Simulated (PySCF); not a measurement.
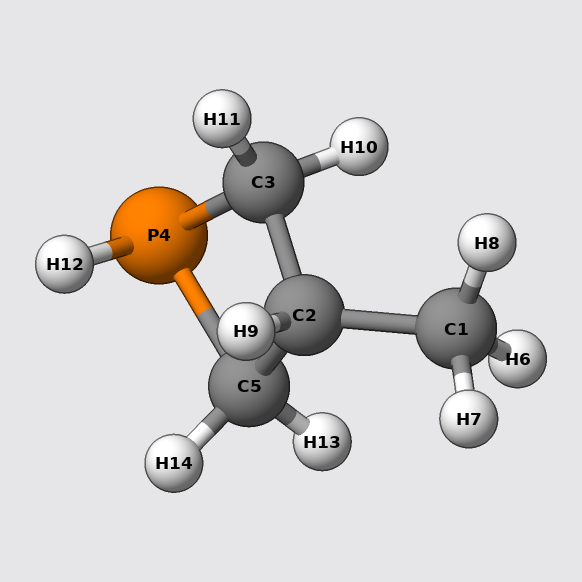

Every bond is drawn as one stick. Geometry: a distorted geometry made from a computed GFN2-xTB structure, not a minimum. Level of theory: PBE0/pcSseg-1 (PySCF 2.14.0).

List the Mayer bond orders of C1–C2, C1–H6, C1–H7, C1–H8, C2–C3, C2–C5, C2–H9, C3–P4, C3–H10, C3–H11, P4–C5, P4–H12, C5–H13, C5–H14.

```
  bond  Mayer order  length (Å)
 C1–C2         1.03       1.585
 C1–H6         0.95       1.212
 C1–H7         0.96       1.134
 C1–H8         0.96       1.134
 C2–C3         0.95       1.505
 C2–C5         0.95       1.515
 C2–H9         0.94       1.109
 C3–P4         0.99       1.828
C3–H10         0.94       1.111
C3–H11         0.95       1.096
 P4–C5         0.98       1.918
P4–H12         0.93       1.424
C5–H13         0.95       1.066
C5–H14         0.95       1.123
```

Timing: the PBE0/pcSseg-1 NMR shielding run behind this (14 atoms in its input) needed 33 s on one thread (processor not recorded).
